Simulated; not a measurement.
Si₅GeN₈

```xyz
14
Lattice="-3.8254 0.0000 6.6372 0.0000 -2.9337 0.0000 7.6841 0.0000 0.0192" Properties=species:S:1:pos:R:3 pbc="T T T"
Si    1.4251   -1.4668    5.4849
Si    5.4581    0.0000    1.5481
Si    3.6010    0.0000    3.9350
Si    0.2261   -1.4668    2.6812
Ge   -1.6073   -1.4668    5.1129
Si    2.4626    0.0000    1.2053
N     0.0724   -1.4668    4.4054
N     3.8567    0.0000    2.2277
N     2.8041   -1.4668    4.4307
N     1.4567    0.0000    6.4431
N    -2.5303    0.0000    4.6383
N     6.3022   -1.4668    2.0079
N     1.0283    0.0000    2.1853
N     2.4551   -1.4668    0.2888
```

Space group Pm; a cell that goes back to a database of computed crystals (as listed there, or changed since), not necessarily the ambient phase; started from the beta-nitride host prototype, which need not be the ambient phase; computed pressure about 6 GPa in this cell.

Theory: DFT, PBE, plane waves, PAW.

What will maps of the valence pseudo-density and electron localisation function show?

Answer. Si–N (1.73 Å): ρ is about 1.1 e/Å³ halfway; the ELF peaks at about 0.90 between the atoms, as expected for a polar covalent bond.
Ge–N (1.82 Å): the density is about 1 e/Å³ at the midpoint; the ELF peaks at about 0.85 in the valence shell of N, 0.7 Å from its nucleus, and is about 0.60 at the midpoint.
Si–N (1.73 Å): ρ at the midpoint is about 1.1 e/Å³; the ELF peaks at about 0.90 between the atoms; a shared but strongly polarised pair.

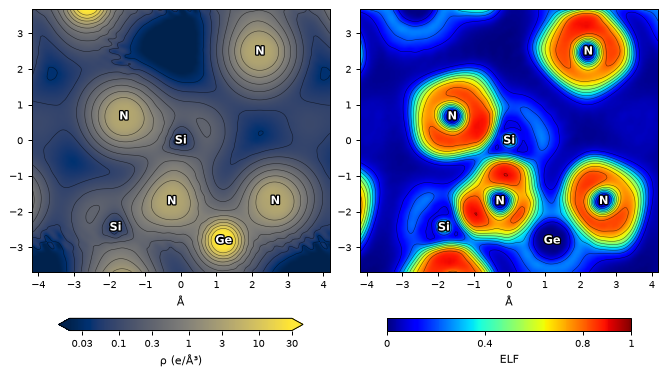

Computed valence pseudo-density and electron localisation function on the (010) plane of the conventional cell, in this order. 

Timing: the PBE band structure behind this (14 atoms in its input) took 9.3 s of wall time on one NVIDIA H100 GPU, with 2 threads of AMD EPYC 7R13 (Zen 3). The machine was shared, so the time is rough. The program was a development build.
